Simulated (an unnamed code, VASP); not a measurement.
# GaSiAs in two plane-wave programs

Aim: how closely do two programs agree when they are given the same cell, functional and k mesh? The cell is generated by rule, not measured, and may not be a known phase. The structure shown is the end of the unnamed-code relaxation below.

Calculated with the unnamed code; plane waves, with VASP 6.6.1 beside it; single point at PBEsol.

The structure was built from a prototype and need not be the compound's stable phase.

## (1) Starting point

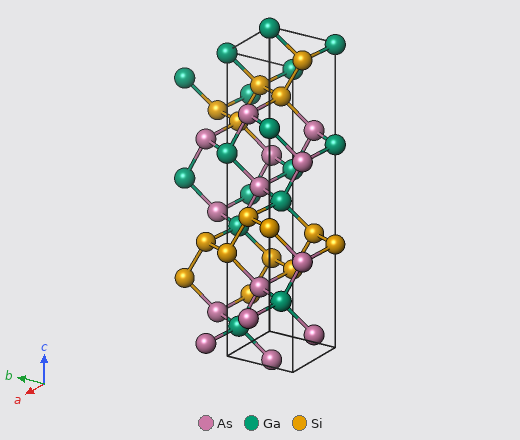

Start, viewed from a free direction; arsenic pink, gallium teal, silicon orange. 2×1×1 cells are drawn. This picture shows the conventional cell, with its axes. Some periodic images of atoms are drawn too.

## (2) the unnamed code: relaxation, PBEsol

The unnamed code runs on its default PAW (the set named soft_2) files.

This run makes the geometry at which the two programs are then compared.

input.yaml reads:

```yaml
crystal:
  lattice:
    - [2.78833, 2.78833, 0.0]
    - [-2.78833, 2.78833, 0.0]
    - [2.78833, 0.0, 8.365]
  atoms:
    - { symbol: As, position: [0.416667, 0.083333, 0.166667] }
    - { symbol: As, position: [0.75, 0.75, 0.5] }
    - { symbol: Ga, position: [0.0, 0.0, 0.0] }
    - { symbol: Ga, position: [0.333333, 0.666667, 0.333333] }
    - { symbol: Si, position: [0.666667, 0.333333, 0.666667] }
    - { symbol: Si, position: [0.083333, 0.416667, 0.833333] }
kpoints:
  mp_grid: { grid: [6, 6, 6] }
hamiltonian:
  xc: pbesol
scf:
  occupations: { method: gaussian, width: 0.1 }
output:
  forces: true
  stress: true
  eigenvalues: true
relax:
  adjacent_minimum: "off"
  f_tol: 0.05
  max_steps: 80
  cell: { stress_tol: 0.5 }
```

On the command line:

```
dft run input.yaml --threads 8 --pin off --max-ram 14336MiB --backend cpu --events-out ev --progress --plain --runs-dir out
```

Numbers of over 12 decimals in the logs are rounded to 6 here.

Log:

```text
Warning: the atoms were moved onto the symmetric positions of the space group found under crystal.symmetry.tolerance 1.0e-5 (fractional; no operation is sought that the atoms, as they stand in a round, miss by more than twice it, and no atom is moved by as much as it), and the run uses the moved positions. Before a round's move an operation carried an atom to 5.58e-6 Å from where it should land, the largest such dist [...]
The last accepted step is kept in <dir> (removed where the run ends without a failure and the disk answers)
Engine: dft, x86_64-unknown-linux-gnu
Pseudopotentials: kind: paw
Pseudopotential: As, paw, valence charge 15, recommended cutoff 420 eV (normal), As.paw
Pseudopotential: Ga, paw, valence charge 13, recommended cutoff 420 eV (normal), Ga.paw
Pseudopotential: Si, paw, valence charge 4, recommended cutoff 420 eV (normal), Si.paw
Functional definition: PBEsol
  exchange = pbesol_x
  correlation = pbesol_c
Crystal: 6 atoms, lattice volume = 130.072 Å³
Basis set: ecut = 420 eV, 2543 PW (Γ), exchange–correlation on 54×54×120 points (8 copies of the dense FFT grid, shifted against one another)
Bands: 39, of which v1, the nominal top of the filled ones, is band 32 counted from 1 (31 counted from 0)
Symmetry: 4 space group operations
Space group: Imm2 (ITA 44), of the structure as read, at distance tolerance 5.1e-5 Å
k-points: 46 of 216 (time reversal used)
Non-local potential: As, projectors of the file, l = 0: 2, l = 1: 2, l = 2: 3, l = 3: 1
Non-local potential: Ga, projectors of the file, l = 0: 2, l = 1: 2, l = 2: 3, l = 3: 1
Non-local potential: Si, projectors of the file, l = 0: 2, l = 1: 2, l = 2: 2
PAW form: soft (Blöchl's): semilocal exchange-correlation on the pseudo side does not see the compensation charge
PAW frozen core: As, regenerated for the run's functional, and the local potential with it (the file was generated under x = pbe(κ = 0.804, μ = 0.219515), c = pbe(β = 0.066725))
PAW frozen core: Ga, regenerated for the run's functional, and the local potential with it (the file was generated under x = pbe(κ = 0.804, μ = 0.219515), c = pbe(β = 0.066725))
PAW frozen core: Si, regenerated for the run's functional, and the local potential with it (the file was generated under x = pbe(κ = 0.804, μ = 0.219515), c = pbe(β = 0.066725))
PAW one-centre angular grid: As, 590 points (default); XC on 64 Gauss nodes
PAW one-centre angular grid: Ga, 590 points (default); XC on 64 Gauss nodes
PAW one-centre angular grid: Si, 110 points (default); XC on 64 Gauss nodes
Initial density: superposition of atomic densities (neutral atoms: chi_scale 0, normalization atom), corrected by the library's trained network
Initial wavefunctions: pseudopotential atomic-orbital guess
Functional: x = pbesol(κ = 0.804, μ = 0.123457), c = pbesol(β = 0.046)
SCF iter   1: F=—  HF=-18356.100517 eV  |F-HF|=—  |Δ(HF+E_count)|=         —  Δρ=3.25e-3  dr2=3.10e-2  ethr=1.77e-3  ⟨swp⟩=6.6  Hψ=7305  notcnv=0
preconditioner: auto → LDOS  [metal: Δε(μ)=0.100 eV  Ē_g=12.781 eV  σ=0.100 eV  W_gap=0.49  n_scr=34 (ndim 8)  ℏωp=21.6 eV  f_vac=0.021  D(μ)=0.43/eV (n_scr^D=2)  β→1.0]
SCF iter   2: F=—  HF=-18356.097090 eV  |F-HF|=—  |Δ(HF+E_count)|=   3.43e-3  Δρ=2.13e-3  dr2=3.01e-2  ethr=4.85e-5  ⟨swp⟩=2.2  Hψ=3643  notcnv=0  defer=91
SCF iter   3: F=—  HF=-18356.090032 eV  |F-HF|=—  |Δ(HF+E_count)|=   7.06e-3  Δρ=4.54e-4  dr2=1.38e-3  ethr=4.70e-5  ⟨swp⟩=2.4  Hψ=2624  notcnv=0  defer=91
SCF iter   4: F=—  HF=-18356.089761 eV  |F-HF|=—  |Δ(HF+E_count)|=   2.71e-4  Δρ=1.39e-4  dr2=6.34e-5  ethr=2.15e-6  ⟨swp⟩=2.2  Hψ=2717  notcnv=0  defer=91
SCF iter   5: F=—  HF=-18356.089713 eV  |F-HF|=—  |Δ(HF+E_count)|=   4.79e-5  Δρ=4.11e-5  dr2=2.65e-6  ethr=9.91e-8  ⟨swp⟩=2.0  Hψ=3033  notcnv=0  defer=18
SCF iter   6: F=—  HF=-18356.089713 eV  |F-HF|=—  |Δ(HF+E_count)|=   2.68e-7  Δρ=1.21e-5  dr2=3.25e-7  ethr=4.15e-9  ⟨swp⟩=2.0  Hψ=3001  notcnv=0  defer=18
SCF iter   7: F=-18356.089713 eV  HF=-18356.089713 eV  |F-HF|=6.20e-8  |Δ(HF+E_count)|=   7.22e-8  Δρ=4.74e-6  dr2=7.91e-8  ethr=1.56e-10  ⟨swp⟩=9.6  Hψ=8264  notcnv=0
[...]
SCF iter   4: F=—  HF=-18356.180672 eV  |F-HF|=—  |Δ(HF+E_count)|=   1.61e-6  Δρ=2.53e-4  dr2=1.70e-4  ethr=6.39e-7  ⟨swp⟩=2.0  Hψ=3030  notcnv=0
SCF iter   5: F=—  HF=-18356.180596 eV  |F-HF|=—  |Δ(HF+E_count)|=   7.60e-5  Δρ=8.50e-5  dr2=6.63e-5  ethr=2.66e-7  ⟨swp⟩=2.0  Hψ=2996  notcnv=0
SCF iter   6: F=—  HF=-18356.180596 eV  |F-HF|=—  |Δ(HF+E_count)|=   2.57e-7  Δρ=4.72e-5  dr2=1.34e-5  ethr=1.04e-7  ⟨swp⟩=2.0  Hψ=3037  notcnv=0
SCF iter   7: F=—  HF=-18356.180591 eV  |F-HF|=—  |Δ(HF+E_count)|=   5.01e-6  Δρ=2.87e-5  dr2=3.71e-6  ethr=2.09e-8  ⟨swp⟩=2.0  Hψ=3034  notcnv=0
SCF iter   8: F=-18356.180590 eV  HF=-18356.180590 eV  |F-HF|=1.34e-7  |Δ(HF+E_count)|=   6.05e-7  Δρ=1.01e-5  dr2=2.82e-7  ethr=9.37e-10  ⟨swp⟩=4.0  Hψ=8335  notcnv=0
SCF 2 converged in 8 iterations: F = -18356.180590 eV  dr2 = 2.82e-7
relax step   2: F+E_penalty+E_count = -18356.18059033 eV  Δ(F+E_penalty+E_count) = -9.088e-2 eV  max|allowed force component| = 1.389e-1 eV/Å  Δτ_max = 0.0914 Å  P = +0.024 GPa  Ω = 130.775 Å³  energy of the carried Pulay correction = -1.263e-4 eV  (8 SCF iters, dr2 threshold 6.00e-7 eV, accepted)
[...]
relax step   3: F+E_penalty+E_count = -18356.18264003 eV  Δ(F+E_penalty+E_count) = -2.050e-3 eV  max|allowed force component| = 1.722e-2 eV/Å  Δτ_max = 0.0112 Å  P = -0.015 GPa  Ω = 130.832 Å³  energy of the carried Pulay correction = -1.365e-4 eV  (6 SCF iters, dr2 threshold 6.00e-7 eV, accepted)
[...]
relax step   4: F+E_penalty+E_count = -18356.18277008 eV  Δ(F+E_penalty+E_count) = -1.301e-4 eV  max|allowed force component| = 1.720e-2 eV/Å  Δτ_max = 0.0000 Å  P = -0.013 GPa  Ω = 130.832 Å³  stress off target by 1.63e-1 GPa  SCF on the basis re-selected at this cell (its energy is not comparable with the rows above)  (6 SCF iters)
basis re-selected at this cell: Δ(F+E_penalty+E_count) = -1.301e-4 eV, ΔP = +0.001 GPa vs the last step (what re-selecting the basis moved, of the pressure what is left beyond the Pulay correction that the steps carried, after the strain that the cell walked since its last selection, with what the two solves' SCF thresholds leave and, on support functions, any second-order correction that the steps lacked; it is no m [...]
SCF converged after 6 iterations
Free energy (F): -18356.182770 eV
Harris-Foulkes:  -18356.182770 eV  (|F-HF|=7.28e-10)
Internal energy: -18356.181297 eV  (E = F + TS)
E sigma→0 (E₀):  -18356.182034 eV
Entropy (-TS):   -0.001473 eV (-0.245 meV/atom)
Fermi energy:    7.773961 eV
--- Per-component energies (eV) ---
  E_band       = -647.691627
  E_kinetic    = 518.823882
  E_local      = -9287.913787  (includes V_loc(G=0)·N_el)
  E_nonlocal   = -433.905493
  E_hartree    = 4643.629981
  E_xc         = -403.909770
  E_vxc        = -368.570576  (∫ρ·V_xc dr)
  E_paw        = -8481.687213  (= ΣΔE_a)
  E_vpaw       = -363.386104  (= ΣTr[D̂ρ^β])
  E_aug_tail   = -0.000205  (compensation charges beyond the density's cutoff)
  E_ewald      = -4914.940626
  E_core_change = 3.721934  (= ΣΔE_core)
  E_smearing   = -0.001473  (= −TS)
  E_closure    = 0.000000  (closes the sum)
  Σ components = -18356.182770   (vs F -18356.182770, Δ=0.00e0)
--- Forces (eV/Å), atoms counted from 1 ---
  atom   1  As    -0.00000000     0.00000000     0.01719950
  atom   2  As     0.00000000     0.00000000    -0.00158295
  atom   3  Ga     0.00000000    -0.00000000    -0.01619575
  atom   4  Ga    -0.00000000     0.00000000    -0.00159523
  atom   5  Si     0.00000000    -0.00000000    -0.01021981
  atom   6  Si     0.00000000     0.00000000     0.01238662
  max |Σ_I F_I| component: 7.62e-6 eV/Å
--- Stress (GPa, compression-positive) ---
       -0.002049       0.161107       0.000000
        0.161107      -0.002049      -0.000000
        0.000000      -0.000000      -0.036030
  P = ⅓ Tr σ = -0.0134 GPa (-0.134 kbar)
--- Band table (eV; the first three rows and the last of 46) ---
  k-point 0: bands = [... 28 lower, 5.4646, 7.3976, 7.4977, 7.7913, 7.8347, 8.4268, 9.1155, 9.8797, ... 3 higher]
  k-point 1: bands = [... 28 lower, 5.6161, 6.8241, 7.3268, 7.6104, 8.0137, 8.4441, 9.3264, 9.8301, ... 3 higher]
  k-point 2: bands = [... 28 lower, 5.9380, 5.9673, 6.9290, 7.2524, 8.0601, 8.4954, 9.3890, 10.0793, ... 3 higher]
  k-point 45: bands = [... 28 lower, 4.0838, 4.3912, 4.9284, 4.9394, 8.6010, 8.9522, 9.5763, 9.6632, ... 3 higher]
--- Relaxed structure (3 steps of the walk, 3 accepted, 1 SCFs on fresh bases) ---
  F+E_penalty+E_count = -18356.18277008 eV   max|allowed force component| = 1.720e-2 eV/Å   (the final SCF, on the basis selected at the relaxed cell)
  cell:  # Å, volume = 130.8318 Å³
    - [2.785173, 2.785173, 0]
    - [-2.811891, 2.811891, 0]
    - [2.798532, -0.013359, 8.352812]
  atoms:
    - { symbol: As, position: [0.417705, 0.082295, 0.164590] }
    - { symbol: As, position: [0.746629, 0.753371, 0.506743] }
    - { symbol: Ga, position: [0.00544736, -0.00544736, -0.010895] }
    - { symbol: Ga, position: [0.334331, 0.665669, 0.331337] }
    - { symbol: Si, position: [0.661679, 0.338321, 0.676643] }
    - { symbol: Si, position: [0.084209, 0.415791, 0.831582] }
```

The job ended after 8.2 s (8 threads of Intel Xeon Platinum 8488C (Sapphire Rapids), shared host; peak memory 0.72 GiB).

## (3) VASP: single point, PBEsol

The same cell, functional, mesh and smearing now go to VASP, with its own data sets and cutoff.

Lines of VASP's logs that name or quote its potential files are left out.

INCAR reads:

```
SYSTEM = GaSiAs
PREC = Accurate
ENCUT = 400
EDIFF = 1E-06
NELM = 100
ISMEAR = 0
SIGMA = 0.1
LREAL = .FALSE.
ALGO = Normal
GGA = PS
NBANDS = 28
LORBIT = 11
LWAVE = .FALSE.
LCHARG = .FALSE.
KPAR = 2
ISIF = 2
```

POSCAR reads:

```
GaSiAs
1.0
    2.7851728275      2.7851728275      0.0000000000
   -2.8118906291      2.8118906291      0.0000000000
    2.7985317283     -0.0133589008      8.3528116179
As Ga Si
2 2 2
Direct
    0.4177048056      0.0822951944      0.1645903888
    0.7466285964      0.7533714036      0.5067428072
    0.0054473625      0.9945526375      0.9891052751
    0.3343314261      0.6656685739      0.3313371478
    0.6616786151      0.3383213849      0.6766427698
    0.0842091944      0.4157908056      0.8315816113
```

KPOINTS reads:

```
Automatic mesh
0
Gamma
6 6 6
0 0 0
```

The projector-augmented-wave data sets are As, Ga_d and Si (PBE family, release 64).

On the command line:

```
mpirun -np 2 vasp_std
```

Log:

```text
[banner, memory and clock lines left out]
running    2 mpi-ranks, on    1 nodes
 distrk:  each k-point on    1 cores,    2 groups
 distr:  one band on    1 cores,    1 groups

 POSCAR found type information on POSCAR AsGaSi
 POSCAR found :  3 types and       6 ions
|                                                                             |
|               ----> ADVICE to this user running VASP <----                  |
|                                                                             |
|     You enforced a specific xc type in the INCAR file but a different       |
|     [... a line on the potential file left out ...]
|     I HOPE YOU KNOW WHAT YOU ARE DOING!                                     |
|                                                                             |

 LDA part: xc-table for (Slater+PW92), standard interpolation
 POSCAR, INCAR and KPOINTS ok, starting setup
 FFT: planning ... GRIDC
 FFT: planning ... GRID_SOFT
 FFT: planning ... GRID
 WAVECAR not read
 entering main loop
       N       E                     dE             d eps       ncg     rms          rms(c)
DAV:   1     0.266365854883E+03    0.26637E+03   -0.17442E+04  2604   0.167E+03
DAV:   2     0.275326950197E+01   -0.26361E+03   -0.25590E+03  2848   0.394E+02
DAV:   3    -0.284899021696E+02   -0.31243E+02   -0.30289E+02  3044   0.118E+02
DAV:   4    -0.298178956110E+02   -0.13280E+01   -0.13192E+01  3316   0.242E+01
DAV:   5    -0.298437181268E+02   -0.25823E-01   -0.25790E-01  3236   0.331E+00    0.634E+00
DAV:   6    -0.292863243485E+02    0.55739E+00   -0.78341E-01  3756   0.128E+01    0.366E+00
DAV:   7    -0.291584066643E+02    0.12792E+00   -0.64362E-01  3204   0.513E+00    0.847E-01
DAV:   8    -0.291535355167E+02    0.48711E-02   -0.12401E-01  3224   0.366E+00    0.357E-01
DAV:   9    -0.291536209632E+02   -0.85447E-04   -0.10620E-02  3380   0.124E+00    0.135E-01
DAV:  10    -0.291537720896E+02   -0.15113E-03   -0.12559E-03  2944   0.275E-01    0.661E-02
DAV:  11    -0.291538609592E+02   -0.88870E-04   -0.24524E-04  3656   0.109E-01    0.222E-02
DAV:  12    -0.291538533809E+02    0.75783E-05   -0.41418E-05  3036   0.488E-02    0.121E-02
DAV:  13    -0.291538557061E+02   -0.23253E-05   -0.78424E-06  2616   0.141E-02    0.635E-03
DAV:  14    -0.291538557913E+02   -0.85135E-07   -0.81876E-07  1880   0.994E-03
   1 F= -.29153856E+02 E0= -.29153124E+02  d E =-.146310E-02
```

Parts of OUTCAR (step 3):

```text
ion  position               nearest neighbor table
   1  0.418  0.082  0.165-   4 2.43   4 2.43   3 2.46   3 2.46
   2  0.747  0.753  0.507-   5 2.44   5 2.44   4 2.45   4 2.45
   3  0.005  0.995  0.989-   6 2.38   6 2.38   1 2.46   1 2.46
   4  0.334  0.666  0.331-   1 2.43   1 2.43   2 2.45   2 2.45
   5  0.662  0.338  0.677-   6 2.36   6 2.36   2 2.44   2 2.44
   6  0.084  0.416  0.832-   5 2.36   5 2.36   3 2.38   3 2.38

  LATTYP: Found a body centered orthorhombic cell.
 ALAT       =     3.9388291862
 B/A-ratio  =     1.0095928703
 C/A-ratio  =     4.2412662357

 Subroutine GETGRP returns: Found  4 space group operations
 (whereof  4 operations were pure point group operations)

The static configuration has the point symmetry C_2v.

 Found     46 irreducible k-points:

   k-points           NKPTS =     46   k-points in BZ     NKDIM =     46   number of bands    NBANDS=     28

   dimension x,y,z NGX =    28 NGY =   28 NGZ =   60
   dimension x,y,z NGXF=    56 NGYF=   56 NGZF=  120

   ENCUT  =  400.0 eV  29.40 Ry    5.42 a.u.   6.42  6.48 14.37*2*pi/ulx,y,z

   NELECT =      44.0000    total number of electrons

 k-points in reciprocal lattice and weights: Automatic mesh
   0.00000000  0.00000000  0.00000000       0.005
   0.16666667  0.00000000  0.00000000       0.019
   0.33333333  0.00000000 -0.00000000       0.019
   0.50000000  0.00000000 -0.00000000       0.009
   0.00000000  0.16666667  0.00000000       0.019
   0.16666667  0.16666667 -0.00000000       0.019
   0.33333333  0.16666667 -0.00000000       0.037
   0.50000000  0.16666667 -0.00000000       0.037
  -0.33333333  0.16666667  0.00000000       0.037
[...]
0.00000000  0.33333333  0.33333333       0.009
   0.00000000  0.00000000  0.50000000       0.005

 average (electrostatic) potential at core
       1 -49.5673       2 -50.0704       3 -65.1695       4 -65.7145       5 -85.1099
       6 -84.0738

 E-fermi :   4.7197

 k-point     1 :       0.0000    0.0000    0.0000
  band No.  band energies     occupation
    ...
     18       2.4019      2.00000
     19       2.4068      2.00000
     20       4.3448      2.00000
     21       4.4462      1.99989
     22       4.7365      0.81144
     23       4.7797      0.39604
     24       5.3713      0.00000
     25       6.0625      0.00000
     26       6.8225      0.00000
     27       7.1897      0.00000
    ...

 k-point     2 :       0.1667    0.0000    0.0000
  band No.  band energies     occupation
    ...
     18       1.8885      2.00000
     19       2.5321      2.00000
     20       2.5969      2.00000
     21       3.7847      2.00000
     22       4.6292      1.79930
     23       5.2271      0.00000
     24       6.3234      0.00000
     25       6.8680      0.00000
     26       7.5606      0.00000
     27       7.6449      0.00000
    ...

 k-point     3 :       0.3333    0.0000   -0.0000
  band No.  band energies     occupation
    ...
     18       1.7078      2.00000
     19       2.2253      2.00000
     20       2.7757      2.00000
     21       3.0134      2.00000
     22       4.4039      1.99999
     23       5.3503      0.00000
     24       6.4563      0.00000
     25       7.4739      0.00000
     26       7.8140      0.00000
     27       8.2675      0.00000
    ...

  Total       -0.0033095     -0.0033095     -0.0279946      0.1318917     -0.0000000      0.0000000
  in kB       -0.0405285     -0.0405285     -0.3428237      1.6151573     -0.0000000      0.0000000
  external PRESSURE =      -0.1412936 kB  Pullay stress =       0.0000000 kB

  energy-cutoff  :      400.00
  volume of cell :      130.83
      direct lattice vectors                 reciprocal lattice vectors
     2.785172827  2.785172827  0.000000000     0.179522073  0.179522073 -0.059860083
    -2.811890629  2.811890629  0.000000000    -0.177816304  0.177816304  0.059860083
     2.798531728 -0.013358901  8.352811618     0.000000000  0.000000000  0.119720167

 POSITION                                       TOTAL-FORCE (eV/Angst)
 -----------------------------------------------------------------------------------
      1.39259      1.39259      1.37479        -0.000000      0.000000      0.017922
      1.37923      4.19112      4.23273        -0.000000     -0.000000     -0.018055
     -0.01336      2.79853      8.26181         0.000000     -0.000000     -0.036058
     -0.01336      2.79853      2.76760        -0.000000      0.000000     -0.000236
      2.78517      2.78517      5.65187        -0.000000      0.000000      0.009246
      1.39259      1.39259      6.94604         0.000000      0.000000      0.027182
 -----------------------------------------------------------------------------------
    total drift:                                0.000037     -0.000003     -0.001154

  FREE ENERGIE OF THE ION-ELECTRON SYSTEM (eV)
  ---------------------------------------------------
  free  energy   TOTEN  =       -29.1538557913 eV

  energy  without entropy=      -29.1523926935  energy(sigma->0) =      -29.15312424

 total charge
# of ion       s       p       d       tot
------------------------------------------
    1        1.212   1.590   0.033   2.834
    2        1.215   1.571   0.038   2.824
    3        0.898   0.877   9.980  11.755
    4        0.889   0.814   9.995  11.698
    5        0.766   0.846   0.000   1.612
    6        0.760   0.937   0.000   1.697
--------------------------------------------------
tot          5.740   6.634  20.047  32.421

[... 3 further parts left out ...]
```

The run ends at a pressure of -0.01 GPa, with forces up to 0.036 eV/Å.

## (4) Side by side

Known differences besides the PAW data sets themselves: the data sets hold 64 valence electrons in the unnamed code (default PAW (the set named soft_2) files) and 44 in VASP; the cutoff is 420 eV in the unnamed code and 400 eV in VASP; the unnamed code makes its cores anew for this functional, VASP keeps those of its PBE data sets; VASP leaves aspherical gradient terms in its spheres out (LASPH is not set), the unnamed code keeps them; the unnamed code's pressure holds a Pulay correction, VASP's none. Total energies have different zeros and are not compared.

Both answers:

| quantity | unnamed code | VASP | difference |
| --- | --- | --- | --- |
| pressure (GPa) | -0.01 | -0.01 | 0.00 |

At this near-relaxed geometry the largest component of a force difference is 20 meV/Å.

## (5) Looking for the cause

How far does this hang on the set-up? Further runs change one program's set-up at a time, as the table lists.

| run | difference in pressure (GPa) |
| --- | --- |
| as above | 7.5e-4 |
| VASP with the data sets As_GW, Ga_d_GW and Si_GW and a cutoff of 650 eV | -0.017 |
| VASP with the data sets As, Ga_h and Si and a cutoff of 650 eV | -0.11 |

## (6) Outcome

* difference in pressure (single point, PBEsol): 7.5e-4 GPa
* r.m.s. force difference (single point, PBEsol): 8.4 meV/Å

What this shows: The r.m.s. force difference is 8.4 meV/Å (single point, PBEsol), within the 12 meV/Å picked in this series as the mark of a large difference. For single point, PBEsol: VASP with the data sets As_GW, Ga_d_GW and Si_GW and a cutoff of 650 eV turns the difference in pressure from 7.5e-4 to -0.017 GPa, so VASP's own sets bracket the unnamed code's value. Differences of this kind measure data sets and numerical settings, not the functional's error against experiment.

[Lines on the potential files, build, host, timing and source positions are cut from VASP's logs without a mark.]

[Logs are printed without paths, hosts, clocks, repeated set-up lines and the standing remarks that a program may print on its own settings, such as how far it seeks lower states.]

[Hosts, paths, dates, database ids (printed as entryN), source tags and the programs' standing remarks are cut or masked in the printed files.]
